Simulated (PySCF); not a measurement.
# 3-chloro-4-methyl-4h-1,2,4-triazole (C₃H₄ClN₃): runs on many settings, part 2 of 2

PySCF 2.14.0. Atoms count from 0.

## 4. TDDFT and polarisability: PBE0/pcseg-1

The job: settings as JSON, then the geometry in Å.

```
{"job": {"kind": "uv", "xc": "PBE0", "basis": "pcseg-1", "nstates": 25, "ntriplets": 5, "tda": false, "scf": {"conv": 1e-15, "max_cycle": 98}}, "charge": 0, "multiplicity": 1}
C     -1.416700    -0.072109     0.095337
N      0.015136    -0.063984     0.012079
C      0.903393    -1.081750     0.181709
N      2.120607    -0.661108     0.017688
N      2.079079     0.648189    -0.265582
C      0.827464     1.000165    -0.268210
Cl     0.204602     2.541370    -0.567453
H     -1.750708    -1.072059     0.363726
H     -1.750718     0.639286     0.852228
H     -1.850337     0.211954    -0.865160
H      0.623605    -2.087282     0.417673
```

With the program's defaults for keys left out, this is: TDDFT PBE0/pcseg-1, vertical, gas phase, core orbitals frozen in the response.

Log:

```text
final grid: 99840 points
cycle   1  E = -740.5406535865  dE =  1.488e+00  |g| = 4.800e-01  |ddm| = 3.687e+00
cycle   2  E = -740.3992677972  dE =  1.414e-01  |g| = 9.476e-01  |ddm| = 1.379e+00
cycle   3  E = -740.5995078078  dE = -2.002e-01  |g| = 8.023e-02  |ddm| = 8.934e-01
cycle   4  E = -740.6003311724  dE = -8.234e-04  |g| = 4.946e-02  |ddm| = 1.092e-01
cycle   5  E = -740.6008966481  dE = -5.655e-04  |g| = 1.161e-02  |ddm| = 5.846e-02
cycle   6  E = -740.6009248952  dE = -2.825e-05  |g| = 4.532e-03  |ddm| = 1.493e-02
cycle   7  E = -740.6009300552  dE = -5.160e-06  |g| = 5.729e-04  |ddm| = 4.986e-03
cycle   8  E = -740.6009301233  dE = -6.811e-08  |g| = 3.037e-04  |ddm| = 8.325e-04
cycle   9  E = -740.6009301410  dE = -1.776e-08  |g| = 9.948e-05  |ddm| = 3.049e-04
cycle  10  E = -740.6009301432  dE = -2.201e-09  |g| = 1.948e-05  |ddm| = 1.183e-04
cycle  11  E = -740.6009301433  dE = -7.981e-11  |g| = 7.987e-06  |ddm| = 2.453e-05
cycle  12  E = -740.6009301433  dE = -7.276e-12  |g| = 2.187e-06  |ddm| = 6.847e-06
cycle  13  E = -740.6009301433  dE = -5.230e-12  |g| = 7.544e-07  |ddm| = 2.860e-06
cycle  14  E = -740.6009301433  dE = -4.547e-13  |g| = 2.943e-07  |ddm| = 8.869e-07
cycle  15  E = -740.6009301433  dE =  3.638e-12  |g| = 1.205e-07  |ddm| = 3.770e-07
cycle  16  E = -740.6009301433  dE = -2.501e-12  |g| = 3.791e-08  |ddm| = 1.242e-07
cycle  17  E = -740.6009301433  dE =  2.274e-13  |g| = 1.416e-08  |ddm| = 3.163e-08
cycle  18  E = -740.6009301433  dE =  9.095e-13  |g| = 1.018e-08  |ddm| = 8.172e-09
cycle  19  E = -740.6009301433  dE =  1.364e-12  |g| = 1.238e-08  |ddm| = 1.950e-08
cycle  20  E = -740.6009301433  dE = -1.364e-12  |g| = 1.323e-08  |ddm| = 9.910e-09
cycle  21  E = -740.6009301433  dE =  2.274e-12  |g| = 1.166e-08  |ddm| = 5.457e-09
cycle  22  E = -740.6009301433  dE =  9.095e-13  |g| = 7.130e-09  |ddm| = 4.324e-09
cycle  23  E = -740.6009301433  dE = -4.775e-12  |g| = 4.761e-09  |ddm| = 4.632e-09
cycle  24  E = -740.6009301433  dE =  0.000e+00  |g| = 3.387e-09  |ddm| = 3.216e-09
converged SCF energy = -740.6009301433

Static polarisability (au): isotropic 56.128, principal 33.024 60.152 75.209

Singlet excitations
state   eV       nm        f      main configurations
  1   5.8934    210.4   0.00008   H->L 0.99
  2   6.6851    185.5   0.01798   H->L+2 0.97
  3   6.8014    182.3   0.19294   H-1->L 0.96
  4   6.9288    178.9   0.00015   H-1->L+1 0.91
  5   7.1212    174.1   0.00640   H->L+1 0.91
  6   7.3946    167.7   0.00060   H-1->L+2 0.57, H-2->L 0.41
  7   7.5416    164.4   0.00544   H-1->L+3 0.91
  8   7.6648    161.8   0.00045   H->L+3 0.91
  9   7.7060    160.9   0.00153   H-3->L 0.97
 10   8.3239    148.9   0.00017   H-2->L+1 0.88
 11   8.3966    147.7   0.12590   H-2->L 0.34, H->L+4 0.23, H-1->L+2 0.21
 12   8.4043    147.5   0.00526   H-3->L+2 0.83
 13   8.4498    146.7   0.00126   H-1->L+4 0.95
 14   8.6354    143.6   0.08145   H->L+4 0.70, H-2->L 0.09
 15   8.6660    143.1   0.00053   H-4->L 0.92
 16   8.7070    142.4   0.00962   H-2->L+3 0.94
 17   8.8083    140.8   0.07717   H-3->L+1 0.36, H-2->L+2 0.34
 18   8.9445    138.6   0.09502   H-2->L+2 0.45, H-3->L+1 0.20, H-4->L+1 0.19
 19   9.1609    135.3   0.00233   H-1->L+5 0.96
 20   9.2973    133.4   0.05152   H->L+5 0.64, H-4->L+1 0.20
 21   9.3995    131.9   0.00504   H-1->L+6 0.57, H-4->L+1 0.20
 22   9.4701    130.9   0.01782   H-3->L+3 0.72, H-3->L+1 0.10, H-5->L 0.08
 23   9.5556    129.8   0.01419   H->L+6 0.90
 24   9.5596    129.7   0.11718   H-1->L+6 0.33, H-5->L 0.20, H-4->L+1 0.13
 25   9.6140    129.0   0.03419   H-5->L 0.52, H-3->L+3 0.15, H-4->L+1 0.08

Triplet excitations (Tamm-Dancoff, eV): 4.9534 5.4128 5.4568 5.6910 6.3500
```

Run time: 23 s. Hardware: 1 thread of Arm Neoverse V2, shared host; peak memory 0.62 GiB.

Despite a needlessly tight threshold, the SCF converged in 24 cycles.

The orbitals next to the gap, with their largest atomic shares:

| orbital | eV | atoms |
| --- | --- | --- |
| HOMO−3 | -9.38 | N4 41 %, N3 30 %, Cl6 16 % |
| HOMO−2 | -8.90 | N1 39 %, N4 25 %, N3 18 % |
| HOMO−1 | -7.56 | C2 25 %, C5 22 %, Cl6 20 % |
| HOMO | -7.55 | N3 44 %, N4 38 %, C5 7 % |
| LUMO | 0.02 | C5 27 %, C2 25 %, N1 20 % |
| LUMO+1 | 0.87 | Cl6 43 %, C5 29 %, H8 4 % |
| LUMO+2 | 1.00 | N3 33 %, N4 28 %, C2 20 % |

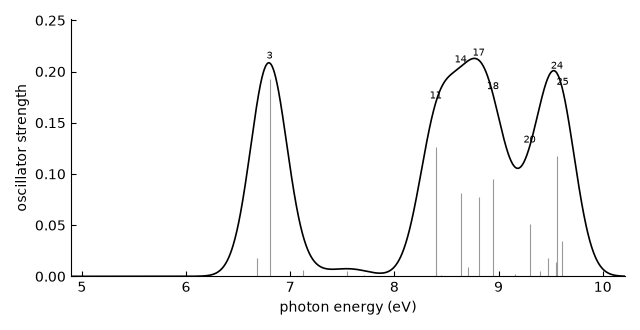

Absorption spectrum from the 25 singlet states computed; above the last one it falls off for lack of states. Lines are broadened to a width of 0.40 eV (Gaussian).

Ground-state properties from the same run:

| property | computed |
| --- | --- |
| dipole moment (D) | 6.17 |
| polarisability (Å³) | 8.32 |
| HOMO–LUMO gap (eV) | 7.58 |
| −ε(HOMO) (eV) | 7.55 |

## 5. Shielding tensors: BLYP/6-311G**

Settings changed since step 4:

```diff
@@ -1,2 +1,2 @@
-{"job": {"kind": "uv", "xc": "PBE0", "basis": "pcseg-1", "nstates": 25, "ntriplets": 5, "tda": false, "scf": {"conv": 1e-15, "max_cycle": 98}}, "charge": 0, "multiplicity": 1}
+{"job": {"kind": "nmr", "xc": "BLYP", "basis": "6-311G**", "pop": true}, "charge": 0, "multiplicity": 1}
 C     -1.416700    -0.072109     0.095337
```

With the program's defaults for keys left out, this is: GIAO BLYP/6-311G** NMR shielding, non-relativistic, gas phase.

Log:

```text
coarse grid: 10552 points
cycle   1  E = -741.0586069250  dE =  1.222e+00  |g| = 5.586e-01  |ddm| = 3.015e+00
cycle   2  E = -740.6866499208  dE =  3.720e-01  |g| = 1.383e+00  |ddm| = 1.764e+00
cycle   3  E = -741.1205258172  dE = -4.339e-01  |g| = 2.367e-01  |ddm| = 1.337e+00
cycle   4  E = -741.1304346026  dE = -9.909e-03  |g| = 1.124e-01  |ddm| = 2.279e-01
cycle   5  E = -741.1328846141  dE = -2.450e-03  |g| = 4.444e-02  |ddm| = 9.900e-02
cycle   6  E = -741.1333001019  dE = -4.155e-04  |g| = 1.221e-02  |ddm| = 3.867e-02
cycle   7  E = -741.1333312978  dE = -3.120e-05  |g| = 3.669e-03  |ddm| = 1.063e-02
cycle   8  E = -741.1333341475  dE = -2.850e-06  |g| = 1.042e-03  |ddm| = 3.075e-03
final grid: 99840 points
cycle   9  E = -741.1336644706  dE = -3.234e-05  |g| = 8.978e-03  |ddm| = 2.914e-02
cycle  10  E = -741.1336354650  dE =  2.901e-05  |g| = 1.370e-02  |ddm| = 1.767e-02
cycle  11  E = -741.1336811390  dE = -4.567e-05  |g| = 2.536e-03  |ddm| = 1.275e-02
cycle  12  E = -741.1336824905  dE = -1.351e-06  |g| = 7.148e-04  |ddm| = 2.032e-03
cycle  13  E = -741.1336825708  dE = -8.024e-08  |g| = 4.220e-04  |ddm| = 8.452e-04
cycle  14  E = -741.1336826101  dE = -3.936e-08  |g| = 8.599e-05  |ddm| = 3.423e-04
cycle  15  E = -741.1336826116  dE = -1.527e-09  |g| = 2.924e-05  |ddm| = 9.213e-05
cycle  16  E = -741.1336826118  dE = -1.821e-10  |g| = 8.720e-06  |ddm| = 2.766e-05
converged SCF energy = -741.1336826118

GIAO shielding tensors (ppm)
atom      isotropic    diamagn.    paramagn.     s11        s22        s33       span
  0 C      150.576     245.163     -94.587    131.156    139.854    180.718     49.562
  1 N       73.966     322.038    -248.071    -40.090    107.734    154.255    194.345
  2 C       40.395     255.310    -214.915    -40.339     68.771     92.753    133.092
  3 N      -98.580     328.146    -426.726   -346.410   -121.022    171.692    518.101
  4 N      -95.430     327.641    -423.071   -327.799   -106.470    147.979    475.778
  5 C       35.989     257.357    -221.369    -45.241     64.177     89.030    134.271
  6 Cl     765.675    1145.944    -380.269    537.603    770.674    988.747    451.144
  7 H       28.580      29.958      -1.377     23.685     28.179     33.876     10.191
  8 H       28.717      29.452      -0.734     24.327     27.464     34.361     10.034
  9 H       28.740      29.423      -0.684     24.437     27.235     34.548     10.111
 10 H       24.645      31.561      -6.916     22.321     23.973     27.640      5.319
```

Run time: 22 s. Hardware: 1 thread of Arm Neoverse V2, shared host; peak memory 0.63 GiB.

Key values: δ C5 146.2, C2 141.8, C0 31.6, N3 371.3, H10 7.59, H7 3.56 ppm (means over like atoms).

## 6. TDDFT and polarisability: PW91/STO-3G

Settings changed since step 5:

```diff
@@ -1,2 +1,2 @@
-{"job": {"kind": "nmr", "xc": "BLYP", "basis": "6-311G**", "pop": true}, "charge": 0, "multiplicity": 1}
+{"job": {"kind": "uv", "xc": "PW91", "basis": "STO-3G", "nstates": 6, "ntriplets": 5, "tda": false}, "charge": 0, "multiplicity": 1}
 C     -1.416700    -0.072109     0.095337
```

With the program's defaults for keys left out, this is: TDDFT PW91/STO-3G, vertical, gas phase, core orbitals frozen in the response.

Log:

```text
coarse grid: 10552 points
cycle   1  E = -732.3283789587  dE =  1.292e+00  |g| = 5.726e-01  |ddm| = 5.017e+00
cycle   2  E = -731.6551822921  dE =  6.732e-01  |g| = 1.661e+00  |ddm| = 2.884e+00
cycle   3  E = -732.4279394141  dE = -7.728e-01  |g| = 1.850e-01  |ddm| = 2.161e+00
cycle   4  E = -732.4349132069  dE = -6.974e-03  |g| = 1.070e-01  |ddm| = 3.608e-01
cycle   5  E = -732.4382241032  dE = -3.311e-03  |g| = 1.975e-02  |ddm| = 1.537e-01
cycle   6  E = -732.4383806210  dE = -1.565e-04  |g| = 5.198e-03  |ddm| = 4.016e-02
cycle   7  E = -732.4383885847  dE = -7.964e-06  |g| = 1.318e-03  |ddm| = 8.699e-03
final grid: 99840 points
cycle   8  E = -732.3930183863  dE = -7.676e-06  |g| = 6.107e-03  |ddm| = 2.278e-02
cycle   9  E = -732.3930032379  dE =  1.515e-05  |g| = 9.295e-03  |ddm| = 2.312e-02
cycle  10  E = -732.3930307059  dE = -2.747e-05  |g| = 1.689e-03  |ddm| = 1.405e-02
cycle  11  E = -732.3930316006  dE = -8.948e-07  |g| = 4.154e-04  |ddm| = 2.827e-03
cycle  12  E = -732.3930316511  dE = -5.048e-08  |g| = 8.684e-05  |ddm| = 6.244e-04
cycle  13  E = -732.3930316534  dE = -2.323e-09  |g| = 4.542e-05  |ddm| = 1.945e-04
cycle  14  E = -732.3930316540  dE = -6.105e-10  |g| = 4.943e-06  |ddm| = 6.304e-05
converged SCF energy = -732.3930316540

Static polarisability (au): isotropic 29.846, principal 11.076 32.530 45.932

Singlet excitations
state   eV       nm        f      main configurations
  1   4.8040    258.1   0.00004   H->L 0.99
  2   6.1295    202.3   0.00235   H->L+2 0.99
  3   6.3776    194.4   0.00357   H-2->L 0.55, H->L+1 0.45
  4   7.0183    176.7   0.02983   H->L+1 0.53, H-2->L 0.45
  5   7.3112    169.6   0.10694   H-1->L 0.82, H-2->L+2 0.08
  6   7.7571    159.8   0.00774   H-1->L+1 0.50, H-3->L 0.36

Triplet excitations (Tamm-Dancoff, eV): 4.3177 5.1839 5.3394 5.8865 6.4207
```

It took 4.6 s on 1 thread of Arm Neoverse V2, shared host; peak memory 0.43 GiB.

In short: HOMO -3.22 eV, LUMO 1.33 eV; lowest singlet 4.80 eV.

## 7. Comparing the runs: NMR shifts

Shifts (ppm) of some atoms, chosen among heavy atoms and hydrogens apart, means over like atoms, with basis size and wall time:

| run | C5 | C2 | H10 | H7 | N3 | N4 | N1 | functions | time |
| --- | --- | --- | --- | --- | --- | --- | --- | --- | --- |
| PBE0/pcSseg-1 | 149.9 | 147.1 | 7.74 | 3.62 | 366.6 | 361.9 | 189.2 | 146 | 21 s |
| BLYP/6-311G** | 146.2 | 141.8 | 7.59 | 3.56 | 371.3 | 368.2 | 198.8 | 158 | 22 s |

## 8. Run by run: electronic excitations

Excitations and ground-state properties, with basis size and wall time:

| run | lowest singlet (eV) | brightest (eV) | f | gap (eV) | α (Å³) | μ (D) | functions | time |
| --- | --- | --- | --- | --- | --- | --- | --- | --- |
| PBE0/pcseg-1 | 5.89 | 6.80 | 0.193 | 7.58 | 8.32 | 6.17 | 122 | 23 s |
| PW91/STO-3G | 4.80 | 7.31 | 0.107 | 4.55 | 4.42 | 5.38 | 43 | 4.6 s |

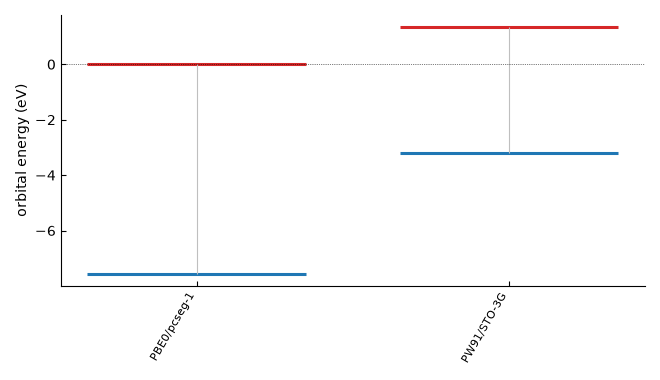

HOMO (blue) and LUMO (red) run by run.

## 9. Results

This closing draws on all 2 parts.

```
                                                              quantity                                            value
                      largest coupling of the table (WP04/aug-cc-pVDZ)                         ¹J(C,H) C2–H10, 246.3 Hz
                                ¹³C shifts against TMS (PBE0/pcSseg-1)                           149.9, 147.1, 31.4 ppm
¹H shifts against TMS (PBE0/pcSseg-1, means over atoms taken as alike)                                   7.74, 3.62 ppm
                                ¹⁵N shifts against NH3 (PBE0/pcSseg-1)                          366.6, 361.9, 189.2 ppm
                               ³⁵Cl shifts against HCl (PBE0/pcSseg-1)                                          162 ppm
                                         lowest singlet (PBE0/pcseg-1)                      5.89 eV (210 nm), f = 0.000
                              brightest single state of those computed                      state 3, 6.80 eV, f = 0.193
                                                        lowest triplet                                          4.95 eV
                                              range of the shift of N1                               189.2 to 198.8 ppm
                                           range of the lowest singlet                                  4.80 to 5.89 eV
                                         property runs in this session  5, of which 0 failed and 1 gave unsound results
```

In words: Single values in the summary come from the first sound run of each kind (WP04/aug-cc-pVDZ; PBE0/pcSseg-1; PBE0/pcseg-1), which need not be the best level. Of the pairs tabulated at WP04/aug-cc-pVDZ, C2–H10 couples most strongly (246.3 Hz; Fermi contact 245.6 Hz). At PBE0/pcSseg-1: The widest tensor belongs to N3: span 536 ppm, with a paramagnetic part of -426 ppm. NICS(1)zz of -28 ppm above the planar ring from N1 marks a diatropic (aromatic) ring current. The lowest singlet, at 5.89 eV, is HOMO→LUMO 0.99 and is dark; of the 25 states computed, the strongest absorption comes from state 3 at 6.80 eV. The lowest triplet lies 0.94 eV below the lowest singlet (triplets in Tamm-Dancoff, singlets in full TDDFT). The basis of PBE0/pcseg-1 has no diffuse functions, so Rydberg states are missing and the high states are unreliable. Among the atoms with a shift in every run: Across the 2 runs the shift of N1 moves most, between 189.2 (PBE0/pcSseg-1) and 198.8 ppm (BLYP/6-311G**). Part of that comes from the computed reference. The lowest singlet runs from 4.80 eV (PW91/STO-3G) to 5.89 eV (PBE0/pcseg-1), while the orbital gap spans 4.55 to 7.58 eV. A minimal basis can't describe excited states, so its value is no measure of the functional. The lowest state need not be the same one in every run. The runs solved for a few states only, so the brightest column depends on that window. Couplings from bases without tight functions are rough.
